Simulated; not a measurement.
# C$_{8}$H$_{5}$F$_{3}$ (charge +1): geometry relaxation

The run: geometry relaxation of C$_{8}$H$_{5}$F$_{3}$, charge +1, multiplicity 2. Method and program: UKS PBE0-D4/def2-TZVP.

Figures and captions count atoms from 1; the log counts them from 0 in places.

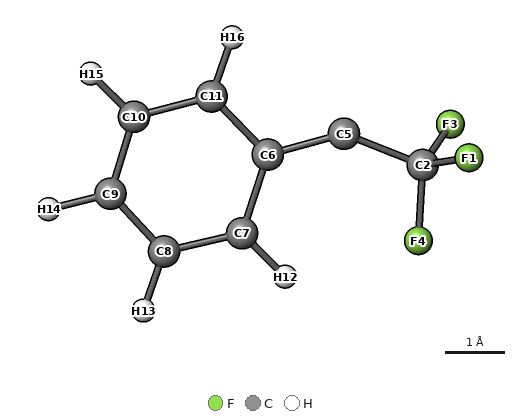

Fig. 1: The structure as given in the input (ball-and-stick view, seen at a tilt; atoms are numbered from 1 in the order of the input).

### The input
```yaml
crystal:
  periodic: [false, false, false]
  atoms:
    - { symbol: F, position_ang: [2.41524031, -0.72160059, 1.34078349] }
    - { symbol: C, position_ang: [1.88912751, -0.50069829, 0.13458761] }
    - { symbol: F, position_ang: [2.77700868, 0.09198871, -0.66579138] }
    - { symbol: F, position_ang: [1.51942322, -1.68043913, -0.4102953] }
    - { symbol: C, position_ang: [0.7070642, 0.4115625, 0.29171377] }
    - { symbol: C, position_ang: [-0.63627285, 0.48206496, 0.07952506] }
    - { symbol: C, position_ang: [-1.37296466, -0.63246238, -0.5052182] }
    - { symbol: C, position_ang: [-2.73730096, -0.50866359, -0.69757601] }
    - { symbol: C, position_ang: [-3.3980721, 0.69051122, -0.32737695] }
    - { symbol: C, position_ang: [-2.70573635, 1.78803134, 0.24149483] }
    - { symbol: C, position_ang: [-1.3397224, 1.70067303, 0.44888108] }
    - { symbol: H, position_ang: [-0.82980517, -1.54716762, -0.78044971] }
    - { symbol: H, position_ang: [-3.31125568, -1.33833226, -1.13666412] }
    - { symbol: H, position_ang: [-4.48531961, 0.77100405, -0.48782903] }
    - { symbol: H, position_ang: [-3.25390497, 2.70151827, 0.51566181] }
    - { symbol: H, position_ang: [-0.76747917, 2.53126977, 0.88782304] }
magnetization:
  spin_polarized: true
  initial_magnetization: 1
total_charge: 1
basis:
  gaussian: { orbitals: def2-TZVP }
hamiltonian:
  xc: pbe0
  dispersion: d4
relax:
  f_tol: 0.004
  max_steps: 150
```

Run as:
```bash
dft run input.yaml --threads 8 --pin off --max-ram 22528MiB --backend cpu --events-out ev --progress --plain --runs-dir out
```

### What the program printed
```
The last accepted step is kept in [file] (removed where the run ends without a failure and the disk answers)
Engine: dft, x86_64-unknown-linux-gnu
Functional definition: PBE0
  parameter a = 0.25
  parameter kappa = 0.804
  parameter beta = 0.06672455060314922
  exchange = (1 - a)*pbe_x(kappa = kappa, mu = beta*pi^2/3) + a*exact_x
  correlation = pbe_c(beta = beta)
2128 factors; their error is unknown
mean field evaluation 1: about -16494.2293 eV, gradient 5.5e1 eV
mean field evaluation 2: about -16482.4035 eV, gradient 7.7e1 eV
mean field evaluation 4: about -16505.7859 eV, gradient 5.3e0 eV
mean field evaluation 8: about -16505.9439 eV, gradient 3.4e-1 eV
mean field evaluation 16: about -16505.9660 eV, gradient 7.4e-3 eV
mean field evaluation 32: about -16505.9348 eV, gradient 9.3e-1 eV
mean field -16505.96603694 eV, -606.5830637120 hartree, gradient 2.7e-5 eV, S^2 0.782624; 4 other end points of the search recorded, 0 dependent functions left out
the calculation of the forces begins
reference -16505.96607011 eV, -606.5830649308 hartree; 40, 39 occupied and 331, 332 virtual orbitals, 2128 factors
relax step   1: F+E_penalty+E_count = -16506.32251836 eV  Δ(F+E_penalty+E_count) = +0.000e0 eV  max|allowed force component| = 8.727e-1 eV/Å  Δτ_max = 0.0000 Å  (84 SCF iters, accepted)
these checks for a lower state are left out or cut short: starts, cluster_reference, orbital_swaps, neighbouring_geometries, increment
2128 factors; their error is unknown
mean field -16506.05608477 eV, -606.5863729086 hartree, gradient 1.8e-5 eV, S^2 0.778923; 0 other end points of the search recorded, 0 dependent functions left out
the calculation of the forces begins
reference -16506.05611772 eV, -606.5863741196 hartree; 40, 39 occupied and 331, 332 virtual orbitals, 2128 factors
relax step   2: F+E_penalty+E_count = -16506.41542764 eV  Δ(F+E_penalty+E_count) = -9.291e-2 eV  max|allowed force component| = 3.352e-1 eV/Å  Δτ_max = 0.0365 Å  (53 SCF iters, accepted)
these checks for a lower state are left out or cut short: starts, cluster_reference, orbital_swaps, neighbouring_geometries, increment
2128 factors; their error is unknown
mean field -16506.06378003 eV, -606.5866557043 hartree, gradient 1.3e-5 eV, S^2 0.777695; 0 other end points of the search recorded, 0 dependent functions left out
the calculation of the forces begins
reference -16506.06381291 eV, -606.5866569124 hartree; 40, 39 occupied and 331, 332 virtual orbitals, 2128 factors
relax step   3: F+E_penalty+E_count = -16506.42407280 eV  Δ(F+E_penalty+E_count) = -8.645e-3 eV  max|allowed force component| = 6.058e-2 eV/Å  Δτ_max = 0.0116 Å  (54 SCF iters, accepted)
these checks for a lower state are left out or cut short: starts, cluster_reference, orbital_swaps, neighbouring_geometries, increment
2128 factors; their error is unknown
mean field -16506.06394892 eV, -606.5866619109 hartree, gradient 2.3e-5 eV, S^2 0.777729; 0 other end points of the search recorded, 0 dependent functions left out
the calculation of the forces begins
reference -16506.06398180 eV, -606.5866631191 hartree; 40, 39 occupied and 331, 332 virtual orbitals, 2128 factors
relax step   4: F+E_penalty+E_count = -16506.42415727 eV  Δ(F+E_penalty+E_count) = -8.447e-5 eV  max|allowed force component| = 2.414e-2 eV/Å  Δτ_max = 0.0025 Å  (49 SCF iters, accepted)
these checks for a lower state are left out or cut short: starts, cluster_reference, orbital_swaps, neighbouring_geometries, increment
2128 factors; their error is unknown
mean field evaluation 64: about -16506.0632 eV, gradient 5.5e-1 eV
mean field -16506.06403573 eV, -606.5866651009 hartree, gradient 2.6e-5 eV, S^2 0.777744; 0 other end points of the search recorded, 0 dependent functions left out
the calculation of the forces begins
reference -16506.06406860 eV, -606.5866663092 hartree; 40, 39 occupied and 331, 332 virtual orbitals, 2128 factors
relax step   5: F+E_penalty+E_count = -16506.42418441 eV  Δ(F+E_penalty+E_count) = -2.715e-5 eV  max|allowed force component| = 5.923e-3 eV/Å  Δτ_max = 0.0021 Å  (49 SCF iters, accepted)
these checks for a lower state are left out or cut short: starts, cluster_reference, orbital_swaps, neighbouring_geometries, increment
2128 factors; their error is unknown
mean field -16506.06403429 eV, -606.5866650481 hartree, gradient 2.2e-5 eV, S^2 0.777732; 0 other end points of the search recorded, 0 dependent functions left out
the calculation of the forces begins
reference -16506.06406717 eV, -606.5866662563 hartree; 40, 39 occupied and 331, 332 virtual orbitals, 2128 factors
relax step   6: F+E_penalty+E_count = -16506.42418737 eV  Δ(F+E_penalty+E_count) = -2.957e-6 eV  max|allowed force component| = 3.471e-3 eV/Å  Δτ_max = 0.0006 Å  (49 SCF iters, accepted)
2128 factors; their error is unknown
mean field evaluation 96: about -16506.0640 eV, gradient 3.4e-2 eV
```

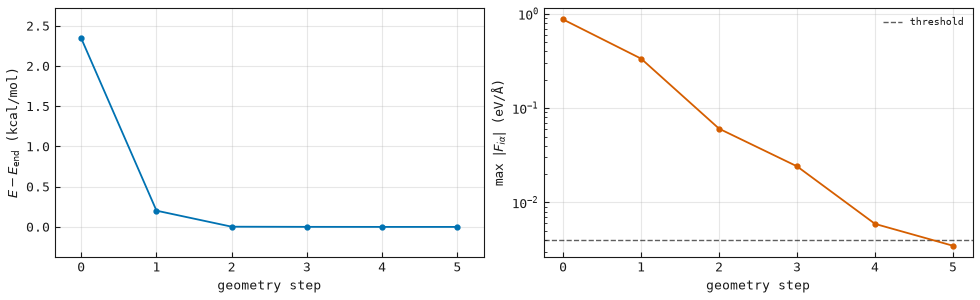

Fig. 2: Progress of the relaxation, step by step (the first geometry is step 0 here and step 1 in the log).

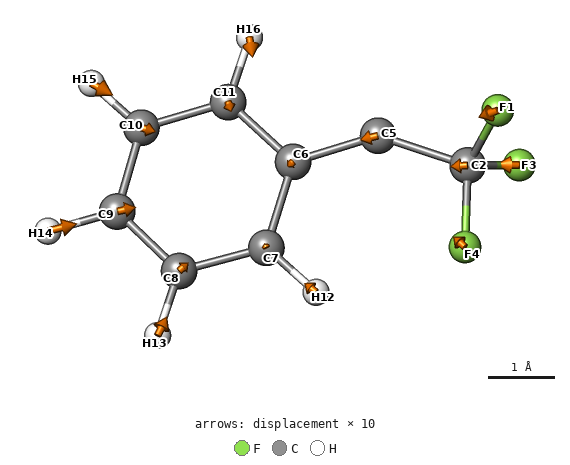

Fig. 3: The starting structure with the displacements as orange arrows, magnified 10 times (ball-and-stick view, seen at a tilt). The two geometries are laid on each other by the best rigid fit. Over 5 geometry steps the energy falls by 2.34 kcal/mol. The largest force component goes from 0.87 to 0.0035 eV/Å. H14 moves most after the best rigid fit: 0.047 Å. Largest moves by element: H 0.047 Å, F 0.037 Å, C 0.030 Å. Among the contacts that change: C2–F4 1.351 → 1.331 Å, C10–C11 1.384 → 1.365 Å, C7–C8 1.383 → 1.364 Å, C5–C6 1.362 → 1.343 Å. (Atoms are counted from 1 in the order of the input.)

```
mean field -16506.06403429 eV, -606.5866650481 hartree, gradient 2.0e-5 eV, S^2 0.777732; 5 other end points of the search recorded, 0 dependent functions left out
the calculation of the forces begins
reference -16506.06406717 eV, -606.5866662563 hartree; 40, 39 occupied and 331, 332 virtual orbitals, 2128 factors
Total energy: -16506.42422025 eV, -606.5999016380 hartree
Atom 0 at     2.385593    -0.709490     1.323797 Å, force     0.000562     0.000039     0.000374 eV/Å
Atom 1 at     1.862771    -0.492677     0.132609 Å, force    -0.003471     0.002296     0.000486 eV/Å
Atom 2 at     2.741549     0.094652    -0.656047 Å, force     0.000537     0.000548    -0.000192 eV/Å
Atom 3 at     1.506398    -1.657439    -0.404554 Å, force     0.000158    -0.000789    -0.000333 eV/Å
Atom 4 at     0.677940     0.414408     0.288242 Å, force     0.001654    -0.000856     0.000116 eV/Å
Atom 5 at    -0.647021     0.476713     0.076402 Å, force    -0.000285    -0.002277    -0.001212 eV/Å
Atom 6 at    -1.374523    -0.625559    -0.501317 Å, force     0.000094    -0.000153     0.000075 eV/Å
Atom 7 at    -2.719876    -0.501832    -0.691355 Å, force     0.000547     0.000085    -0.000111 eV/Å
Atom 8 at    -3.367971     0.687155    -0.324172 Å, force    -0.000038     0.000184     0.001067 eV/Å
Atom 9 at    -2.685841     1.773931     0.239060 Å, force    -0.000421     0.000002    -0.000103 eV/Å
Atom 10 at    -1.339155     1.683885     0.442967 Å, force     0.000588     0.001132     0.000143 eV/Å
Atom 11 at    -0.843724    -1.528392    -0.773250 Å, force    -0.000263     0.000035     0.000161 eV/Å
Atom 12 at    -3.289651    -1.315094    -1.123415 Å, force    -0.000129     0.000401     0.000025 eV/Å
Atom 13 at    -4.438756     0.767442    -0.482631 Å, force     0.000286     0.000026    -0.000341 eV/Å
Atom 14 at    -3.226505     2.672659     0.507607 Å, force     0.000142    -0.000134    -0.000263 eV/Å
Atom 15 at    -0.771199     2.498897     0.875327 Å, force     0.000038    -0.000542     0.000107 eV/Å
Dipole moment:    -1.465934     0.498704    -0.060041 e Å
```

### Trajectory as extended XYZ (Å, eV, eV/Å), 6 frames, from step=1 to step=6
```
16
Properties=species:S:1:pos:R:3:forces:R:3 step=1 energy=-16506.32252
F     2.4152   -0.7216    1.3408   -0.2695   0.0970  -0.7914
C     1.8891   -0.5007    0.1346    0.2894  -0.3266  -0.0781
F     2.7770    0.0920   -0.6658   -0.5047  -0.4325   0.5142
F     1.5194   -1.6804   -0.4103    0.3170   0.7692   0.3681
C     0.7071    0.4116    0.2917   -0.8727   0.0092  -0.1521
C    -0.6363    0.4821    0.0795    0.2506  -0.0535   0.0199
C    -1.3730   -0.6325   -0.5052   -0.3102   0.1136  -0.0060
C    -2.7373   -0.5087   -0.6976    0.3070   0.0283   0.0673
C    -3.3981    0.6905   -0.3274    0.2414  -0.0169   0.0344
C    -2.7057    1.7880    0.2415    0.3153  -0.0878   0.0226
C    -1.3397    1.7007    0.4489   -0.3278  -0.0519  -0.0787
H    -0.8298   -1.5472   -0.7804   -0.3119   0.4741   0.1376
H    -3.3113   -1.3383   -1.1367    0.3078   0.4535   0.2378
H    -4.4853    0.7710   -0.4878    0.5655  -0.0438   0.0831
H    -3.2539    2.7015    0.5157    0.3009  -0.4973  -0.1504
H    -0.7675    2.5313    0.8878   -0.2981  -0.4345  -0.2283
16
Properties=species:S:1:pos:R:3:forces:R:3 step=2 energy=-16506.41543
F     2.3912   -0.7155    1.3283   -0.1175   0.0511  -0.2948
C     1.8653   -0.4941    0.1327    0.1966  -0.2200  -0.0526
F     2.7497    0.0913   -0.6610   -0.2056  -0.1478   0.1960
F     1.5034   -1.6658   -0.4077    0.1102   0.3352   0.1553
C     0.6853    0.4157    0.2894   -0.2349   0.0122  -0.0373
C    -0.6438    0.4809    0.0776    0.0628  -0.0342   0.0030
C    -1.3721   -0.6268   -0.5019   -0.0633   0.0685   0.0135
C    -2.7218   -0.5041   -0.6926    0.0676  -0.0005   0.0105
C    -3.3744    0.6869   -0.3249    0.0665  -0.0013   0.0129
C    -2.6907    1.7773    0.2400    0.0617  -0.0106   0.0036
C    -1.3395    1.6907    0.4453   -0.0815  -0.0362  -0.0300
H    -0.8366   -1.5318   -0.7743   -0.0819   0.1264   0.0370
H    -3.2905   -1.3228   -1.1272    0.0722   0.1251   0.0654
H    -4.4494    0.7663   -0.4838    0.1468  -0.0112   0.0205
H    -3.2333    2.6799    0.5096    0.0699  -0.1365  -0.0410
H    -0.7730    2.5112    0.8797   -0.0697  -0.1202  -0.0620
16
Properties=species:S:1:pos:R:3:forces:R:3 step=3 energy=-16506.42407
F     2.3836   -0.7117    1.3230   -0.0013   0.0074   0.0011
C     1.8601   -0.4926    0.1325    0.0364  -0.0606  -0.0172
F     2.7400    0.0919   -0.6571   -0.0025   0.0068   0.0038
F     1.5014   -1.6577   -0.4049    0.0026   0.0236   0.0098
C     0.6784    0.4154    0.2886   -0.0167   0.0259   0.0081
C    -0.6462    0.4785    0.0772   -0.0098  -0.0084  -0.0155
C    -1.3727   -0.6242   -0.5015    0.0040   0.0139   0.0130
C    -2.7180   -0.5017   -0.6913    0.0023  -0.0110  -0.0014
C    -3.3672    0.6863   -0.3240    0.0004   0.0040  -0.0027
C    -2.6858    1.7736    0.2387   -0.0012   0.0070   0.0085
C    -1.3392    1.6853    0.4429   -0.0019  -0.0061   0.0000
H    -0.8406   -1.5261   -0.7730    0.0007  -0.0091  -0.0036
H    -3.2863   -1.3161   -1.1227   -0.0073  -0.0014  -0.0050
H    -4.4378    0.7659   -0.4826   -0.0071  -0.0008   0.0005
H    -3.2269    2.6715    0.5083   -0.0061   0.0056  -0.0032
H    -0.7729    2.5012    0.8750    0.0075   0.0033   0.0039
16
Properties=species:S:1:pos:R:3:forces:R:3 step=4 energy=-16506.42416
F     2.3847   -0.7107    1.3232    0.0004   0.0043   0.0023
C     1.8617   -0.4927    0.1324    0.0110  -0.0241  -0.0078
F     2.7411    0.0929   -0.6568    0.0009   0.0051   0.0010
F     1.5039   -1.6575   -0.4048    0.0003   0.0063   0.0025
C     0.6784    0.4151    0.2881   -0.0084   0.0125   0.0032
C    -0.6465    0.4780    0.0763   -0.0057  -0.0124   0.0046
C    -1.3737   -0.6250   -0.5007    0.0041   0.0091  -0.0021
C    -2.7190   -0.5019   -0.6910    0.0024  -0.0041  -0.0041
C    -3.3677    0.6867   -0.3242   -0.0008   0.0000   0.0053
C    -2.6860    1.7736    0.2394    0.0009   0.0061  -0.0035
C    -1.3394    1.6845    0.4434    0.0008   0.0010  -0.0034
H    -0.8422   -1.5273   -0.7725   -0.0011  -0.0031  -0.0009
H    -3.2878   -1.3154   -1.1239   -0.0035  -0.0006   0.0023
H    -4.4385    0.7665   -0.4824   -0.0012   0.0007  -0.0027
H    -3.2267    2.6726    0.5069   -0.0029  -0.0011   0.0033
H    -0.7723    2.5000    0.8759    0.0028   0.0003   0.0000
16
Properties=species:S:1:pos:R:3:forces:R:3 step=5 energy=-16506.42418
F     2.3856   -0.7099    1.3237    0.0013   0.0009   0.0014
C     1.8628   -0.4928    0.1326   -0.0059   0.0027   0.0003
F     2.7417    0.0941   -0.6562    0.0010   0.0017   0.0001
F     1.5060   -1.6575   -0.4045   -0.0003  -0.0029  -0.0014
C     0.6781    0.4145    0.2882    0.0002   0.0004   0.0002
C    -0.6469    0.4770    0.0765    0.0005  -0.0040  -0.0030
C    -1.3744   -0.6253   -0.5013    0.0007  -0.0004   0.0011
C    -2.7198   -0.5018   -0.6914    0.0010  -0.0007   0.0005
C    -3.3681    0.6870   -0.3240    0.0008   0.0018  -0.0017
C    -2.6860    1.7739    0.2391   -0.0003  -0.0002   0.0006
C    -1.3392    1.6841    0.4429    0.0006   0.0014   0.0026
H    -0.8434   -1.5281   -0.7732   -0.0013   0.0010  -0.0001
H    -3.2894   -1.3153   -1.1234    0.0002   0.0016   0.0005
H    -4.4388    0.7673   -0.4827    0.0012  -0.0006   0.0009
H    -3.2268    2.6726    0.5077    0.0007  -0.0012  -0.0009
H    -0.7715    2.4992    0.8754   -0.0003  -0.0014  -0.0012
16
Properties=species:S:1:pos:R:3:forces:R:3 step=6 energy=-16506.42419
F     2.3856   -0.7095    1.3238    0.0006   0.0000   0.0004
C     1.8628   -0.4927    0.1326   -0.0035   0.0023   0.0005
F     2.7415    0.0947   -0.6560    0.0005   0.0005  -0.0002
F     1.5064   -1.6574   -0.4046    0.0002  -0.0008  -0.0003
C     0.6779    0.4144    0.2882    0.0017  -0.0009   0.0001
C    -0.6470    0.4767    0.0764   -0.0003  -0.0023  -0.0012
C    -1.3745   -0.6256   -0.5013    0.0001  -0.0002   0.0001
C    -2.7199   -0.5018   -0.6914    0.0005   0.0001  -0.0001
C    -3.3680    0.6872   -0.3242    0.0000   0.0002   0.0011
C    -2.6858    1.7739    0.2391   -0.0004   0.0000  -0.0001
C    -1.3392    1.6839    0.4430    0.0006   0.0011   0.0001
H    -0.8437   -1.5284   -0.7732   -0.0003   0.0000   0.0002
H    -3.2897   -1.3151   -1.1234   -0.0001   0.0004   0.0000
H    -4.4388    0.7674   -0.4826    0.0003   0.0000  -0.0003
H    -3.2265    2.6727    0.5076    0.0001  -0.0001  -0.0003
H    -0.7712    2.4989    0.8753    0.0000  -0.0005   0.0001
```

### Key numbers

```json
{"quantity": "outcome", "value": "converged"}
{"quantity": "total energy", "value": "−16506.4242 eV"}
{"quantity": "mean-field energy", "value": "−16506.0641 eV"}
{"quantity": "⟨S²⟩", "value": "0.778"}
{"quantity": "SCF solution under orbital rotations", "value": "stable"}
{"quantity": "largest force (length of the vector) at the end", "value": "0.004 eV/Å"}
{"quantity": "hardware", "value": "8 threads of AMD EPYC (Zen 5), 32 GiB of memory available, shared host"}
{"quantity": "wall time", "value": "37 s (CPU time 4.6 min)"}
{"quantity": "peak memory", "value": "2.1 GiB"}
```
